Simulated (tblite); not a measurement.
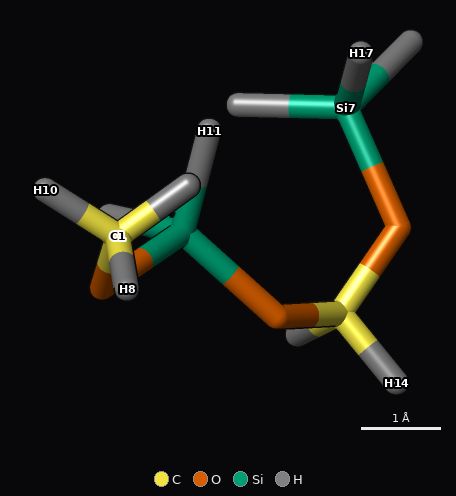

*The input geometry (stick view, seen at a tilt; atoms are numbered from 1 in the order of the input).*

Bond lengths as drawn: C–H 1.10 to 1.14 Å, C–O 1.34 to 1.36 Å, H–Si 1.44 to 1.49 Å and O–Si 1.64 to 1.76 Å.

**C2H10O3Si2: geometry relaxation (part 1 of 4)**

The run: geometry relaxation of C2H10O3Si2. Method and program: GFN2-xTB geometry optimisation, gas phase (tblite 0.8.0).

It belongs to a series of runs on one base structure; here: H on C replaced by OSiH3.

Input file
```
{"job": {"kind": "relax", "xc": "GFN2-xTB", "basis": "xTB"}, "charge": 0, "multiplicity": 1}
C     -2.767000     1.053000     0.591400
O     -2.448900    -0.139700     0.021300
Si    -0.724300    -0.161100    -0.338500
O     -0.022700    -1.170100     0.750500
C      1.214400    -1.666600     0.621500
O      2.210800    -0.777800     0.584900
Si     2.315200     0.396000    -0.614800
H     -3.434700     0.970900     1.499700
H     -1.848300     1.594800     0.871100
H     -3.391900     1.625300    -0.143800
H     -0.354300     1.232400    -0.342200
H     -0.677900    -0.634800    -1.743600
H      1.284300    -2.430200    -0.206600
H      1.410400    -2.339100     1.522800
H      1.565800     0.127500    -1.817300
H      3.743900     0.644900    -0.977200
H      1.918100     1.686800     0.009800
```

The first line tells a small driver script what to run in tblite; the rest is the geometry in Å.

Run on 1 CPU thread, shared host.

Launch command:
```bash
OMP_NUM_THREADS=1 python <driver script> task.json out
```

Log
```
step      E/eV     max force
  0    -684.36788    3.513
  1    -684.86663    1.583
  2    -684.98137    0.902
  3    -685.04060    0.748
  4    -685.14262    0.636
  5    -685.18929    0.556
  6    -685.23884    0.428
  7    -685.26283    0.366
  8    -685.28589    0.338
  9    -685.30332    0.327
 10    -685.32729    0.345
 11    -685.35410    0.346
 12    -685.38470    0.352
 13    -685.41208    0.361
 14    -685.43113    0.311
 15    -685.44841    0.337
 16    -685.46946    0.346
 17    -685.48722    0.283
 18    -685.50044    0.283
 19    -685.51051    0.321
 20    -685.51935    0.271
 21    -685.52906    0.219
 22    -685.53800    0.193
 23    -685.54431    0.175
 24    -685.54940    0.196
 25    -685.55615    0.176
 26    -685.56470    0.191
 27    -685.57217    0.183
 28    -685.57716    0.162
 29    -685.58067    0.181
 30    -685.58472    0.158
 31    -685.59001    0.157
 32    -685.59557    0.174
 33    -685.60055    0.174
 34    -685.60526    0.191
 35    -685.60920    0.151
 36    -685.61374    0.142
 37    -685.61691    0.168
 38    -685.62197    0.189
 39    -685.62751    0.207
 40    -685.63474    0.254
 41    -685.64029    0.270
 42    -685.64658    0.210
 43    -685.65147    0.156
 44    -685.65590    0.099
 45    -685.65702    0.091
 46    -685.65891    0.113
 47    -685.66072    0.110
 48    -685.66357    0.122
 49    -685.66617    0.124
 50    -685.66840    0.121
 51    -685.66969    0.187
 52    -685.67184    0.104
 53    -685.67368    0.080
 54    -685.67626    0.090
 55    -685.67823    0.111
 56    -685.68063    0.110
 57    -685.68256    0.091
 58    -685.68406    0.075
 59    -685.68512    0.073
 60    -685.68594    0.066
 61    -685.68664    0.067
 62    -685.68754    0.071
 63    -685.68885    0.078
 64    -685.69036    0.075
 65    -685.69150    0.061
 66    -685.69205    0.042
 67    -685.69231    0.073
 68    -685.69258    0.049
 69    -685.69299    0.036
 70    -685.69326    0.041
 71    -685.69347    0.041
 72    -685.69371    0.036
 73    -685.69395    0.032
 74    -685.69414    0.031
 75    -685.69426    0.025
 76    -685.69435    0.024
 77    -685.69449    0.031
 78    -685.69469    0.039
 79    -685.69491    0.037
 80    -685.69505    0.025
 81    -685.69512    0.018
 82    -685.69518    0.020
 83    -685.69525    0.023
 84    -685.69536    0.032
 85    -685.69549    0.033
 86    -685.69565    0.027
 87    -685.69584    0.029
 88    -685.69607    0.030
 89    -685.69631    0.037
 90    -685.69648    0.028
 91    -685.69659    0.019
 92    -685.69666    0.016
 93    -685.69672    0.019
 94    -685.69680    0.022
 95    -685.69688    0.024
 96    -685.69698    0.033
 97    -685.69711    0.037
 98    -685.69728    0.034
 99    -685.69746    0.031
100    -685.69760    0.020
101    -685.69768    0.020
102    -685.69773    0.022
103    -685.69779    0.026
104    -685.69787    0.029
105    -685.69799    0.036
106    -685.69816    0.036
107    -685.69837    0.048
108    -685.69862    0.037
109    -685.69886    0.032
110    -685.69908    0.032
111    -685.69929    0.041
112    -685.69975    0.058
113    -685.70042    0.069
114    -685.70113    0.066
115    -685.70054    0.186
116    -685.70191    0.060
117    -685.70213    0.041
118    -685.70247    0.033
119    -685.70290    0.085
120    -685.70323    0.050
121    -685.70405    0.042
122    -685.70470    0.058
123    -685.70515    0.068
124    -685.70566    0.076
125    -685.70628    0.055
126    -685.70665    0.090
127    -685.70725    0.053
128    -685.70780    0.046
129    -685.70816    0.037
130    -685.70849    0.029
131    -685.70867    0.029
132    -685.70883    0.032
133    -685.70895    0.034
134    -685.70906    0.019
135    -685.70915    0.015
136    -685.70921    0.019
137    -685.70925    0.018
138    -685.70931    0.024
139    -685.70939    0.030
140    -685.70949    0.030
141    -685.70960    0.029
142    -685.70972    0.030
143    -685.70985    0.022
144    -685.70993    0.042
145    -685.71003    0.024
146    -685.71009    0.022
147    -685.71022    0.024
148    -685.71032    0.025
149    -685.71050    0.029
150    -685.71066    0.043
151    -685.71075    0.052
152    -685.71096    0.021
153    -685.71110    0.017
154    -685.71126    0.020
155    -685.71135    0.023
156    -685.71145    0.020
157    -685.71151    0.020
158    -685.71157    0.016
159    -685.71161    0.012
160    -685.71166    0.021
161    -685.71170    0.016
162    -685.71177    0.017
163    -685.71182    0.013
164    -685.71186    0.012
165    -685.71189    0.014
166    -685.71194    0.016
167    -685.71202    0.018
168    -685.71210    0.022
169    -685.71218    0.032
170    -685.71228    0.032
171    -685.71242    0.023
172    -685.71272    0.026
173    -685.71297    0.034
174    -685.71343    0.059
175    -685.71365    0.085
176    -685.71385    0.088
177    -685.71443    0.032
178    -685.71471    0.028
179    -685.71466    0.110
180    -685.71529    0.036
181    -685.71547    0.025
182    -685.71555    0.058
183    -685.71577    0.027
184    -685.71585    0.022
185    -685.71602    0.029
186    -685.71623    0.036
187    -685.71642    0.019
188    -685.71651    0.013
189    -685.71655    0.014
190    -685.71657    0.012
191    -685.71659    0.012
192    -685.71662    0.014
193    -685.71663    0.014
194    -685.71665    0.013
195    -685.71666    0.015
196    -685.71667    0.016
197    -685.71668    0.013
198    -685.71670    0.012
199    -685.71671    0.012
200    -685.71674    0.013
201    -685.71679    0.017
202    -685.71687    0.023
203    -685.71697    0.031
204    -685.71710    0.031
205    -685.71724    0.036
206    -685.71738    0.032
207    -685.71753    0.023
208    -685.71763    0.036
209    -685.71763    0.036
210    -685.71780    0.018
211    -685.71786    0.017
212    -685.71794    0.022
213    -685.71798    0.015
214    -685.71801    0.016
215    -685.71802    0.009
```

Trajectory as extended XYZ (Å, eV, eV/Å), 48 of the 216 frames kept, from step=0 to step=215
```
17
Properties=species:S:1:pos:R:3:forces:R:3 step=0 energy=-684.36788
C    -2.7670    1.0530    0.5914   -1.6870   1.6220   0.8230
O    -2.4489   -0.1397    0.0213    3.3290  -0.9630  -0.5750
Si   -0.7243   -0.1611   -0.3385   -2.7210  -1.4180  -0.0540
O    -0.0227   -1.1701    0.7505   -1.4610   1.1100  -0.7290
C     1.2144   -1.6666    0.6215    0.7310  -3.0080   1.0130
O     2.2108   -0.7778    0.5849    0.8740   1.7570  -1.5480
Si    2.3152    0.3960   -0.6148    1.2480   0.5190   1.0370
H    -3.4347    0.9709    1.4997    0.7210  -0.3540  -0.6390
H    -1.8483    1.5948    0.8711   -0.9820   0.3710   0.1280
H    -3.3919    1.6253   -0.1438    0.6270  -0.0090   0.4200
H    -0.3543    1.2324   -0.3422    0.2520   0.1630   0.1530
H    -0.6779   -0.6348   -1.7436   -0.0920  -0.1220   0.4710
H     1.2843   -2.4302   -0.2066   -0.1850   0.7590  -0.1520
H     1.4104   -2.3391    1.5228   -0.2330   0.7320  -0.2930
H     1.5658    0.1275   -1.8173    0.0180  -0.2170  -0.2180
H     3.7439    0.6449   -0.9772   -0.4820  -0.5280   0.2790
H     1.9181    1.6868    0.0098    0.0430  -0.4130  -0.1140
17
Properties=species:S:1:pos:R:3:forces:R:3 step=5 energy=-685.18929
C    -2.8062    1.0822    0.6051   -0.1790   0.3230   0.2410
O    -2.3403   -0.1115    0.0772   -0.0710  -0.4720  -0.0950
Si   -0.8007   -0.2157   -0.3759    0.1500   0.1810   0.1620
O    -0.0429   -1.1610    0.6975   -0.1350  -0.0310   0.1690
C     1.2198   -1.6933    0.6249    0.0730  -0.1870  -0.0790
O     2.2190   -0.7596    0.4816    0.2160   0.0850   0.1210
Si    2.3716    0.4500   -0.5999    0.0060  -0.1810  -0.0030
H    -3.4131    0.8897    1.4823   -0.2870  -0.1170   0.0450
H    -1.9681    1.6933    0.9061    0.1000   0.4420   0.2370
H    -3.3639    1.6400   -0.1439   -0.2450  -0.0740  -0.0860
H    -0.3396    1.1702   -0.3241    0.1550   0.0300  -0.0090
H    -0.7044   -0.6840   -1.7311   -0.1700  -0.3420  -0.3600
H     1.2661   -2.3739   -0.2415   -0.0150  -0.1560   0.0270
H     1.4020   -2.2795    1.5573   -0.0360   0.3950  -0.3890
H     1.6131    0.1166   -1.7964    0.0680   0.0460  -0.2100
H     3.7648    0.5720   -0.9474    0.3850  -0.1900   0.1070
H     1.9158    1.6765    0.0171   -0.0160   0.2480   0.1220
17
Properties=species:S:1:pos:R:3:forces:R:3 step=9 energy=-685.30332
C    -2.8277    1.1073    0.6324   -0.0490  -0.1270  -0.0420
O    -2.3290   -0.1075    0.1174    0.0580   0.3150   0.0650
Si   -0.8020   -0.2232   -0.3931   -0.0580   0.1020  -0.0550
O    -0.0514   -1.1671    0.6932    0.1170   0.1230  -0.1870
C     1.2219   -1.6820    0.5937   -0.0220   0.1240  -0.0170
O     2.2395   -0.7596    0.4598   -0.1200   0.0280  -0.0640
Si    2.4072    0.4619   -0.6035    0.0770   0.0300  -0.0780
H    -3.4583    0.8418    1.4789   -0.1360   0.2010  -0.0230
H    -2.0328    1.7931    0.9594   -0.1880  -0.2670  -0.0050
H    -3.3952    1.6225   -0.1496   -0.1090  -0.1440   0.1310
H    -0.3007    1.1502   -0.3214    0.0430  -0.0370  -0.1290
H    -0.7529   -0.7613   -1.7594   -0.1460  -0.0150   0.2410
H     1.2577   -2.3824   -0.2566    0.0440  -0.0440   0.0340
H     1.4029   -2.2086    1.5324    0.1140  -0.2370   0.1140
H     1.6561    0.1262   -1.8209    0.1680   0.1530  -0.0110
H     3.8334    0.5010   -0.9056   -0.0040  -0.0630   0.1590
H     1.9241    1.6996    0.0318    0.2110  -0.1410  -0.1330
17
Properties=species:S:1:pos:R:3:forces:R:3 step=14 energy=-685.43113
C    -2.9146    1.1145    0.6746   -0.1280  -0.0180  -0.0320
O    -2.2966   -0.0386    0.1873   -0.1400  -0.2280   0.0870
Si   -0.8152   -0.1851   -0.4240   -0.0320  -0.0910   0.1700
O    -0.0250   -1.1270    0.6326   -0.0490  -0.1030   0.2270
C     1.2326   -1.6642    0.5616    0.0310  -0.1040   0.0490
O     2.2366   -0.7438    0.4075    0.1500  -0.1530   0.0060
Si    2.5020    0.4651   -0.6373    0.1110  -0.1200   0.0590
H    -3.5971    0.8550    1.4821    0.0500  -0.1730   0.1240
H    -2.1860    1.8378    1.0422   -0.0590   0.0540  -0.0560
H    -3.5108    1.5526   -0.1240    0.0070   0.2010  -0.1380
H    -0.2184    1.1382   -0.3934   -0.0230   0.1920  -0.2430
H    -0.9009   -0.8797   -1.7083   -0.0930   0.1630   0.0280
H     1.2696   -2.4076   -0.2560    0.0370   0.0970  -0.0700
H     1.4395   -2.1889    1.5078   -0.1340   0.0170   0.0110
H     1.7922    0.2156   -1.8881    0.0840   0.0700  -0.1600
H     3.9474    0.3736   -0.7717    0.0540   0.0650  -0.0100
H     2.0376    1.6948   -0.0040    0.1340   0.1310  -0.0550
17
Properties=species:S:1:pos:R:3:forces:R:3 step=18 energy=-685.50044
C    -2.9899    1.1064    0.6866    0.1240  -0.0160   0.0430
O    -2.3118   -0.0423    0.2460    0.0090   0.1820   0.0190
Si   -0.8302   -0.1690   -0.3918   -0.1350  -0.0240   0.0450
O    -0.0141   -1.1211    0.6442   -0.0130   0.1160   0.0820
C     1.2414   -1.6721    0.5593   -0.0480   0.1040  -0.0890
O     2.2630   -0.7743    0.3756    0.0680   0.0080   0.0930
Si    2.5706    0.4423   -0.6495    0.0300   0.0620   0.0200
H    -3.6569    0.8279    1.5083   -0.0080  -0.0480  -0.1920
H    -2.2884    1.8544    1.0631   -0.0250   0.0220  -0.0460
H    -3.5666    1.5582   -0.1338    0.0900  -0.2220   0.1470
H    -0.1980    1.1561   -0.5016   -0.2150  -0.1780  -0.0460
H    -1.0038   -0.8892   -1.6576    0.0100   0.1470   0.0460
H     1.2824   -2.3945   -0.2718   -0.1420  -0.1180  -0.0160
H     1.4304   -2.1949    1.5105   -0.0030   0.0170  -0.0760
H     1.9004    0.2868   -1.9487    0.1410  -0.0370   0.0570
H     4.0200    0.3263   -0.7025    0.0380   0.0250  -0.0550
H     2.1444    1.7110   -0.0472    0.0780  -0.0400  -0.0300
17
Properties=species:S:1:pos:R:3:forces:R:3 step=23 energy=-685.54431
C    -3.0462    1.1072    0.7233   -0.0540  -0.0310  -0.0360
O    -2.3014   -0.0031    0.3311    0.0270  -0.0750   0.1300
Si   -0.8679   -0.1658   -0.3741    0.0170  -0.0160  -0.0550
O     0.0032   -1.0703    0.6534    0.0180   0.0660   0.0570
C     1.2400   -1.6535    0.5314   -0.0200   0.0030   0.0210
O     2.2898   -0.7898    0.3375   -0.0370  -0.0070  -0.0290
Si    2.6740    0.4339   -0.6552    0.0160  -0.0100   0.0460
H    -3.7448    0.7779    1.4921    0.0020   0.0620   0.1010
H    -2.4191    1.9152    1.1048    0.0140  -0.0710   0.0490
H    -3.6207    1.4941   -0.1205   -0.0080  -0.0100  -0.1180
H    -0.2232    1.1153   -0.6125    0.0010   0.1720  -0.0310
H    -1.1220   -0.8972   -1.6069    0.0010  -0.0650  -0.1220
H     1.2401   -2.3969   -0.2877   -0.1160   0.0830  -0.0070
H     1.4296   -2.1764    1.4814    0.0360  -0.0330  -0.0180
H     2.0708    0.3425   -1.9887    0.0700  -0.1060   0.0120
H     4.1191    0.2578   -0.6337    0.0260   0.0400  -0.0610
H     2.2718    1.7211   -0.0868    0.0060  -0.0030   0.0610
17
Properties=species:S:1:pos:R:3:forces:R:3 step=27 energy=-685.57217
C    -3.0866    1.0937    0.7379    0.0520  -0.0880   0.0150
O    -2.2803   -0.0044    0.4253    0.0350   0.0250   0.0450
Si   -0.8898   -0.1609   -0.3735   -0.0860   0.1060   0.0280
O     0.0215   -0.9983    0.6806   -0.0760   0.0390  -0.0130
C     1.2260   -1.6360    0.5230   -0.0710   0.0640  -0.0450
O     2.2943   -0.8040    0.3066    0.1320  -0.0820   0.0680
Si    2.7448    0.4240   -0.6430   -0.0270   0.0620  -0.0380
H    -3.7949    0.7669    1.5041    0.0070   0.0620  -0.0630
H    -2.4898    1.9217    1.1346   -0.0850  -0.0570  -0.0960
H    -3.6429    1.4372   -0.1442    0.1370  -0.0690   0.0990
H    -0.2750    1.1244   -0.6978    0.0030   0.0540   0.0160
H    -1.1861   -0.8976   -1.6050    0.0610  -0.0710   0.0770
H     1.1567   -2.3663   -0.3007    0.0040   0.0280  -0.0990
H     1.4375   -2.1850    1.4545   -0.0640   0.0400   0.0030
H     2.2126    0.3324   -1.9981   -0.0660  -0.0660  -0.1220
H     4.1861    0.2419   -0.6236    0.0870  -0.0280   0.0450
H     2.3590    1.7222   -0.0914   -0.0420  -0.0190   0.0790
17
Properties=species:S:1:pos:R:3:forces:R:3 step=32 energy=-685.59557
C    -3.0958    1.0674    0.7541   -0.0530   0.0620  -0.0310
O    -2.2523   -0.0108    0.5053    0.0090   0.0350   0.0460
Si   -0.9103   -0.1343   -0.3742    0.0640  -0.0130   0.1130
O     0.0261   -0.9372    0.6792    0.1650   0.0470   0.0290
C     1.2082   -1.6084    0.5042    0.0940   0.0060  -0.0620
O     2.3221   -0.8245    0.2906   -0.0770   0.0320  -0.0320
Si    2.7856    0.4175   -0.6480   -0.0730  -0.0620   0.0160
H    -3.8312    0.7692    1.5002   -0.0200  -0.0840   0.0310
H    -2.5441    1.9270    1.1316    0.1000   0.0620   0.0560
H    -3.6181    1.3797   -0.1501   -0.0520  -0.0490  -0.1530
H    -0.3083    1.1468   -0.7360   -0.0330   0.0620  -0.0070
H    -1.1967   -0.9215   -1.5735   -0.0090  -0.0240   0.0110
H     1.1041   -2.3200   -0.3345    0.0470   0.0250  -0.0080
H     1.4093   -2.1721    1.4309   -0.0830   0.0170  -0.0770
H     2.2745    0.2987   -2.0222   -0.0060   0.0260   0.1000
H     4.2329    0.2264   -0.6038   -0.0670   0.0040   0.0370
H     2.3870    1.7079   -0.0649   -0.0060  -0.1460  -0.0690
17
Properties=species:S:1:pos:R:3:forces:R:3 step=37 energy=-685.61691
C    -3.1300    1.0543    0.7691    0.0550  -0.0140  -0.0290
O    -2.2163    0.0127    0.6197    0.0680   0.0640  -0.0200
Si   -0.9274   -0.1025   -0.3398    0.0080  -0.0050  -0.0790
O     0.0787   -0.8352    0.6906    0.0170   0.0360  -0.0040
C     1.2046   -1.5774    0.4673   -0.0080  -0.0210   0.0460
O     2.3494   -0.8509    0.2620    0.0690  -0.0860   0.0240
Si    2.8425    0.3887   -0.6538    0.0740  -0.0490   0.0050
H    -3.8863    0.7418    1.4915    0.0260   0.0150  -0.0350
H    -2.6178    1.9463    1.1400   -0.1260   0.0180  -0.0310
H    -3.6108    1.2869   -0.1840   -0.0200   0.0270   0.0120
H    -0.3753    1.1731   -0.8069   -0.0610   0.0010   0.0610
H    -1.2383   -0.9417   -1.5056   -0.0120   0.0260   0.0940
H     1.0514   -2.2631   -0.3842   -0.0050   0.0390  -0.0240
H     1.3620   -2.1652    1.3818    0.1010  -0.1340   0.0050
H     2.3773    0.2851   -2.0364   -0.0650   0.0110  -0.0400
H     4.2848    0.1981   -0.5553   -0.0170  -0.0300   0.0130
H     2.4445    1.6612   -0.0670   -0.1020   0.1030   0.0010
```

Time and hardware: the GFN2-xTB geometry optimisation behind this (17 atoms in its input) took 2.5 s of wall time on one thread of Arm Neoverse N1, with a peak memory of 0.18 GiB. The machine was shared with other jobs.
